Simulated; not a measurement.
# FH4N3W (SMILES [NH]=[W](=[NH])([NH2])[F]): what the fields show

```yaml
atoms:
  - { symbol: N, position_ang: [-0.7975, 1.5591, 0.1938] }
  - { symbol: W, position_ang: [0.1177, 0.2177, -0.4554] }
  - { symbol: N, position_ang: [1.7499, 0.1225, 0.1655] }
  - { symbol: N, position_ang: [-0.7876, -1.3992, 0.1276] }
  - { symbol: F, position_ang: [0.1776, 0.3609, -2.3314] }
  - { symbol: H, position_ang: [-0.9659, 2.3842, 0.7467] }
  - { symbol: H, position_ang: [2.5521, 0.4004, 0.7077] }
  - { symbol: H, position_ang: [-0.2975, -2.2320, 0.4147] }
  - { symbol: H, position_ang: [-1.7488, -1.4136, 0.4309] }
```

Geometry: PBE0-D4/def2-TZVP; core potentials replace the inner electrons of W.

These are results of RKS PBE0-D4/def2-TZVPP, not measurements.

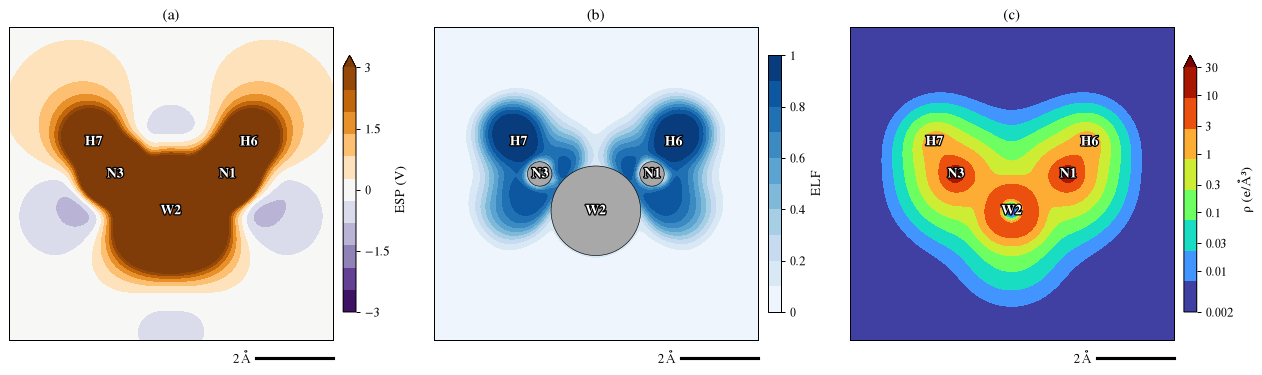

Figure 1. (a) electrostatic potential; (b) electron localisation function; (c) electron density on the plane of atoms N1, W2 and N3. Grey discs cover the atomic cores in the ELF map.

> Read the bonding off the picture.

- The plane passes through N, W and H nuclei.
- W–N (1.75 Å): the density is about 1.6 e/Å³ at the midpoint; the ELF peaks at about 0.75 in the valence shell of N, 0.5 Å from its nucleus, and drops to about 0.35 between the two atoms.
- N–H (1.01 Å): ρ at the midpoint is about 2.9 e/Å³; the ELF climbs to about 1 towards the hydrogen, as it does in any bond to H; an ordinary covalent bond to hydrogen.
- In this plane, outside the dense part of the molecule, the potential is most negative (−1.1 V) near N1 and N3.

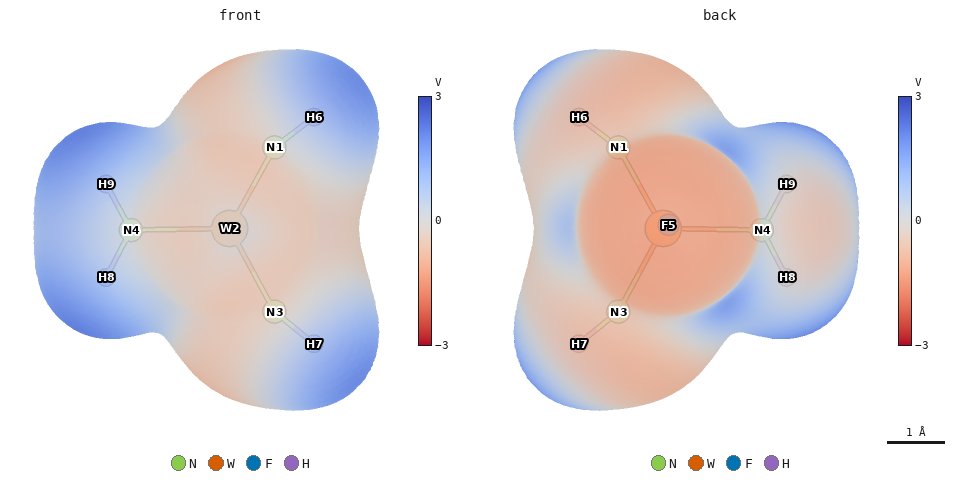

Figure 2. The electrostatic potential painted on the density surface at 0.002 e/bohr³, seen from the front and from behind; the colour scale runs from red (negative) to blue (positive).

> Which sites attract a positive test charge, and which a negative one?

A positive charge is drawn to the negative regions and a negative charge to the positive ones. The most negative region (about −1.3 V) lies over F5, the most positive (about +2.1 V) over H8 and H9.

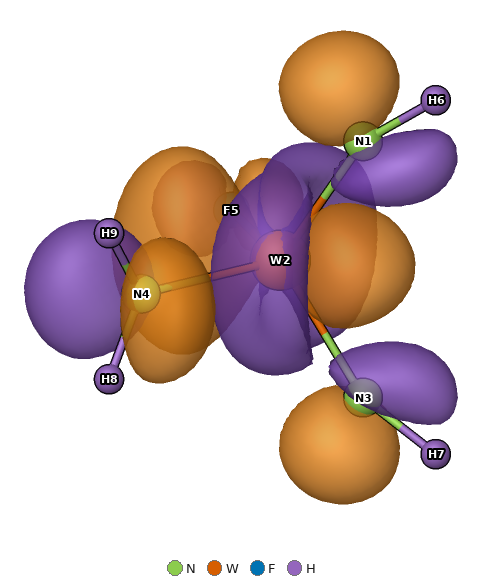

Figure 3. One frontier orbital at ±0.1 Å⁻³ᐟ² (orange and purple are the two phases), seen at a tilt.

> Which orbital is it: HOMO or LUMO?

The LUMO, at −0.70 eV. It lies mainly on W2 (about 60 %), N4 (about 10 %), N1 (about 10 %), N3 (about 10 %) and F5 (about 5 %).

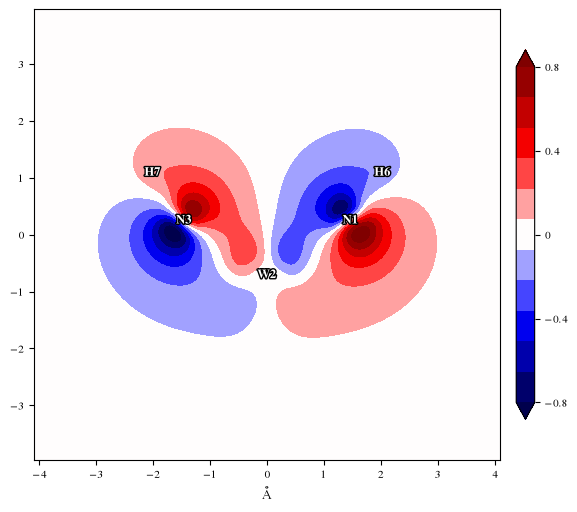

Figure 4. The HOMO−1 on the plane of atoms N1, W2 and N3 (values in Å⁻³ᐟ²; the overall sign is arbitrary).

> Describe this orbital and give its energy.

It lies mainly on N1 (about 35 %), N3 (about 35 %) and W2 (about 15 %); largely a combination of lone pairs on N1 and N3. Its energy is −7.83 eV.

A run of the PBE0-D4/def2-TZVPP single point behind this (9 atoms in its input) took 2.9 s (wall time) on 4 threads of Arm Neoverse V1. Command: `dft run in.yaml --threads 4 --pin off --events-out ev --progress --plain --max-ram 10444MiB`. The host was shared, and the program was a development build.
